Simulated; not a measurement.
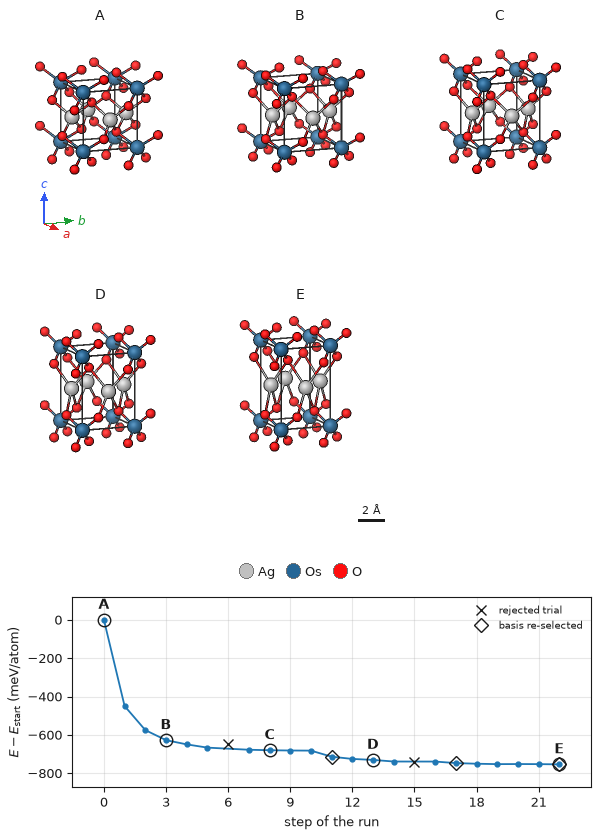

Frames of a relaxation of crystalline Ag2OsO4 (a generated structure, set up in P-42m) (coarse preliminary run), marked on the history of the run. A ball-and-stick model of the cell of the calculation, seen slightly off an axis.

Theory: DFT PBE, scalar-relativistic, plane waves, PAW. (plane-wave cutoff 420 eV; k-point mesh 4 × 4 × 4; occupations gaussian; smearing width 0.1 eV; collinear spin; cell and atoms relaxed; force threshold 0.04 eV/Å; at most 70 steps)

Q: Describe the path.

A: Over 17 accepted moves (22 points after the start) the energy falls by 753 meV per atom. Largest force component: 3.6 eV/Å at the start, 0.0039 eV/Å at the end. The pressure goes from −1.44 to 0.12 GPa. The line search rejected the trial steps at points 6, 15 of the run, counted from 0. The SCF was repeated 3 times at an unchanged geometry on a basis and grid sized afresh for the cell, which shifted the energy by 31.8 meV per atom at most. The largest moves relative to the cell, 0.48 Å, are those of O atoms. Ag and Os stay in place. The drawn cell changes as follows: a = b 4.603 → 4.193 Å (−8.9 %), c 4.749 → 6.438 Å (+35.6 %); the volume changes by +12.5 %. Among the contacts that change: Ag–O 2.058 → 2.584 Å, O–Os 2.097 → 1.757 Å. Among the angles between lasting bonds that change: O–Ag–O 105.1° → 70.3°, Ag–O–Ag 104.5° → 70.0°, O–Ag–O 105.0° → 136.1°. The space group stays P-42m (No. 111). The program noted that the starting moments weren't kept. Energy changes below include the shifts from bases selected anew. From step 0 to 3: O atoms move most (0.39 Å), volume +19.6 %, energy −627 meV per atom. From step 3 to 8: O atoms move most (0.20 Å), volume +1.3 %, energy −52.6 meV per atom. From step 8 to 13: O atoms move most (0.13 Å), volume −4.3 %, energy −50.4 meV per atom. From step 13 to 22: O atoms move most (0.14 Å), volume −3.0 %, energy −23.2 meV per atom.

Cost: the PBE cell relaxation behind this (7 atoms in its input) took 4.8 min (wall time) on one thread of AMD EPYC 9R14 (Zen 4), with a peak memory of 0.52 GiB. The command was `dft run input.yaml --threads 1 --pin off --max-ram 2560MiB --backend cpu --events-out ev --progress --plain --runs-dir out`. The host was shared, and the program was a development build.
